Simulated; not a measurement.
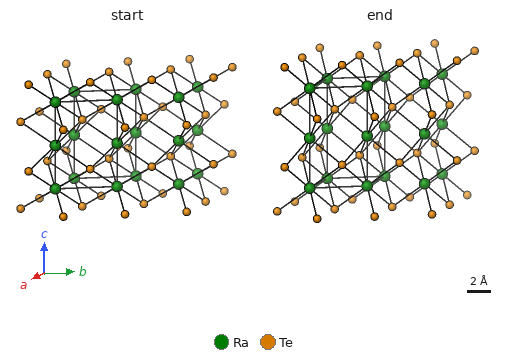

The structure of solid RaTe (built on the NiAs type) (coarse preliminary run) before (left) and after (right) a relaxation, at one scale.

The picture is a ball-and-stick view of the cell of the calculation, repeated 1 × 2 × 1 with one cell outlined, seen slightly off an axis.

Method: DFT PBE, scalar-relativistic, plane waves, PAW. Set-up: plane-wave cutoff 600 eV; k-point mesh 4 × 4 × 4; occupations gaussian; smearing width 0.05 eV; no spin polarisation; cell relaxed at fixed volume; force threshold 0.04 eV/Å; at most 40 steps.

**Describe what moved and what it gained.**

The energy falls by 177 meV per atom in 3 accepted moves (4 points after the start). All forces vanish by symmetry, so only the cell relaxes. Pressure: −1.74 GPa at the start and −1.82 GPa at the end. At 1 point the geometry stayed and the basis and grid were re-selected for the new cell (energy shift of less than 0.05 meV per atom at most each time). No atom moves by more than 0.005 Å relative to the cell. The drawn cell changes at constant volume: a = b 5.593 → 5.213 Å (−6.8 %), c 7.795 → 8.975 Å (+15.1 %). Near-neighbour distances that change, for instance: Ra–Te 3.772 → 3.754 Å. Among the angles between lasting bonds that change: Ra–Te–Ra 62.2° → 73.4°, Ra–Te–Ra 95.7° → 87.9°, Te–Ra–Te 95.7° → 87.9°. The space group stays P6_3/mmc (No. 194).

Time and hardware: a run of the PBE fixed-volume relaxation behind this (4 atoms in its input) took 51 s on 2 threads of Intel Xeon Platinum 8259CL (Skylake/Cascade Lake). Command: `dft run input.yaml --threads 2 --pin off --max-ram 3072MiB --backend cpu --events-out ev --progress --plain --runs-dir out`. The host was shared, so the time is rough. The program was a development build.
